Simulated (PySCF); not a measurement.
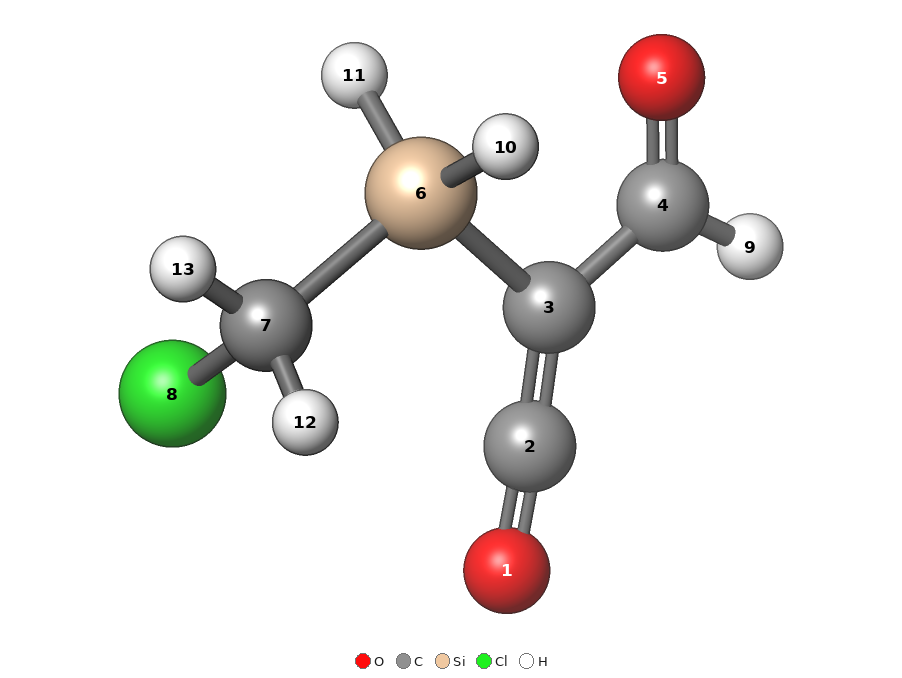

The atoms are numbered. The computed structure is the end point of a GFN2-xTB optimisation. No frequency run is at hand to confirm it as a minimum.

Which atoms are bonded, and how long are the bonds?

```json
{"bond": "O1–C2", "length (Å)": "1.156", "order": "double"}
{"bond": "C2–C3", "length (Å)": "1.296", "order": "double"}
{"bond": "C3–C4", "length (Å)": "1.431", "order": "single"}
{"bond": "C3–Si6", "length (Å)": "1.910", "order": "single"}
{"bond": "C4–O5", "length (Å)": "1.213", "order": "double"}
{"bond": "C4–H9", "length (Å)": "1.099", "order": "single"}
{"bond": "Si6–C7", "length (Å)": "1.915", "order": "single"}
{"bond": "Si6–H10", "length (Å)": "1.461", "order": "single"}
{"bond": "Si6–H11", "length (Å)": "1.457", "order": "single"}
{"bond": "C7–Cl8", "length (Å)": "1.786", "order": "single"}
{"bond": "C7–H12", "length (Å)": "1.087", "order": "single"}
{"bond": "C7–H13", "length (Å)": "1.086", "order": "single"}
```

Run time: the B3LYP/pcJ-1 indirect spin-spin coupling run behind this (13 atoms in its input) needed 2.1 min (wall time) on one thread of Arm Neoverse N1, with a peak memory of 1.1 GiB. The host was shared with other jobs, which can slow a run.
